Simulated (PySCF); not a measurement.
C₄H₉Al (SMILES C=C[CH2][AlH][CH3])

```xyz
14

C    -1.9042    0.8049   -0.2797
C    -1.5030   -0.2123    0.4917
C    -0.5339   -1.2776    0.1205
Al    1.3157   -0.8800    0.7031
C     1.8472    0.9763    0.9944
H    -1.5625    0.9071   -1.3156
H    -2.5905    1.5683    0.0950
H    -1.8889   -0.2542    1.5199
H    -0.4627   -1.3763   -0.9810
H    -0.8381   -2.2676    0.5010
H     2.3362   -2.0956    0.8780
H     1.4664    1.6227    0.1852
H     1.3828    1.3573    1.9219
H     2.9342    1.1259    1.0813
```

Geometry: PBE0-D3(BJ)/def2-SVP.

These are results of PBE0/pcSseg-1, SCF density, gas phase, non-relativistic in PySCF 2.14.0, not measurements.

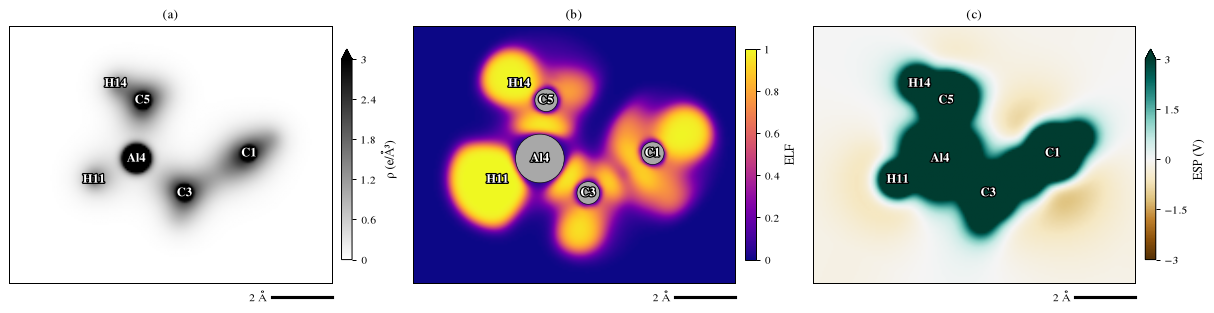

Figure 1. (a) total electron density; (b) electron localisation function; (c) electrostatic potential on the plane of atoms C3, Al4 and C5. Grey discs cover the atomic cores in the ELF map.

What does the map show?

Answer.
- The plane passes through C, Al and H nuclei.
- C–Al (1.95 Å): the density is about 0.72 e/Å³ at the midpoint; the ELF peaks at about 0.95 between the atoms (a polar covalent bond).
- C–H (1.10 Å): the density is about 1.9 e/Å³ at the midpoint; the ELF climbs to about 1 towards the hydrogen, as it does in any bond to H (a covalent bond by its length).
- Al–H (1.60 Å): ρ is about 0.54 e/Å³ halfway; the ELF climbs to about 1 towards the hydrogen.
- In this plane, outside the dense part of the molecule, the potential is most negative (−1.2 V) near C1.

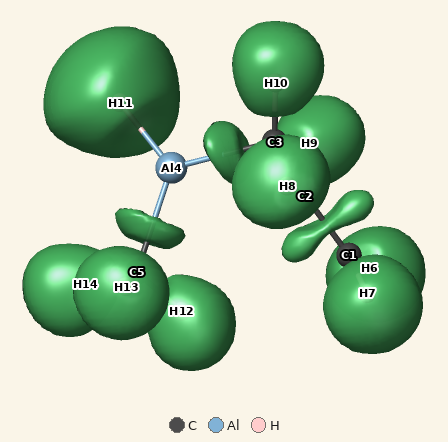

Figure 2. Isosurface of the ELF at 0.85 (green), seen at a tilt. Core shells and regions of very low density are left out.

Describe the localisation domains.

Answer. The surface consists of two regions between bonded Al–C atoms (shared pairs), two regions between bonded C–C atoms (shared pairs) and nine regions around hydrogen nuclei. Along the contacts the grid gives the following. C–C (1.34 Å): the ELF peaks at about 0.90 between the atoms (a multiple bond).

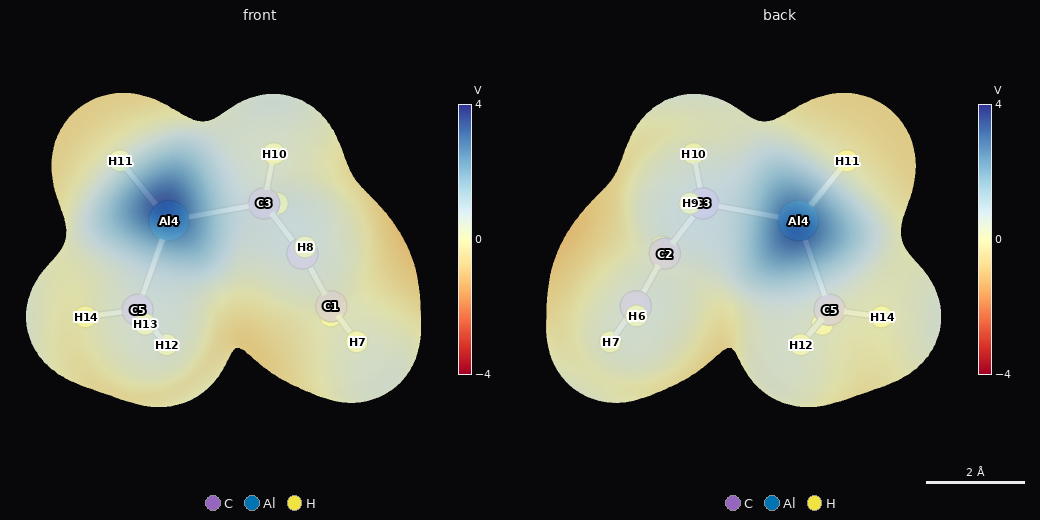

Figure 3. The molecular electrostatic potential painted on the density surface at 0.002 e/bohr³, seen from the front and from behind; the colour scale runs from red (negative) to blue (positive).

Which sites attract a positive test charge, and which a negative one?

Answer. A positive charge is drawn to the negative regions and a negative charge to the positive ones. The most negative region (about −1.0 V, or −23 kcal/mol for a unit charge) lies over the π face of C1 and C2, the most positive (about +3.3 V, or +76 kcal/mol for a unit charge) over Al4.

Time and hardware: the PBE0/pcSseg-1 NMR shielding run behind this (14 atoms in its input) took 14 s of wall time on one thread (processor not recorded).
